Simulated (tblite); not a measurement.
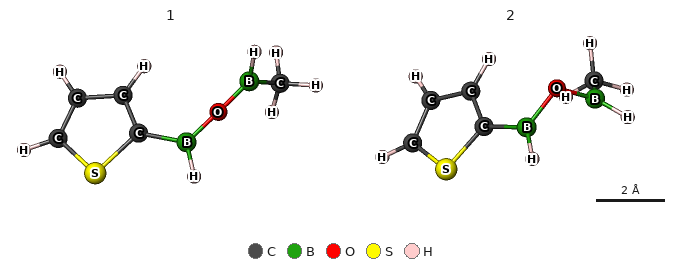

Two geometries of C5H8B2OS, drawn at one scale. One is the start of a relaxation, the other its converged end. Style: ball-and-stick. Shown from a free direction.

Method: GFN2-xTB geometry optimisation, gas phase (tblite). 

**Which one is relaxed?**

Structure 1 is the relaxed one. Over 117 geometry steps the energy falls by 160.9 kJ/mol. The atom that moves furthest after the best rigid fit is an H atom (2.18 Å). By element the largest moves are H 2.18 Å, O 1.02 Å, C 0.78 Å, B 0.72 Å, S 0.35 Å. Among the contacts that change: B–O 1.467 → 1.300 Å, C–S 1.687 → 1.740 Å, C–H 1.119 → 1.088 Å, C–S 1.685 → 1.715 Å. Among the angles between lasting bonds that change: B–O–B 106.5° → 175.7°, S–C–H 125.7° → 119.7°, C–S–C 96.1° → 92.0°. Groups turn about B–C by about 60°.

The GFN2-xTB geometry optimisation behind this (17 atoms in its input) took 0.93 s on one thread of Arm Neoverse V1, with a peak memory of 0.18 GiB. The host was shared with other jobs, which can slow a run.
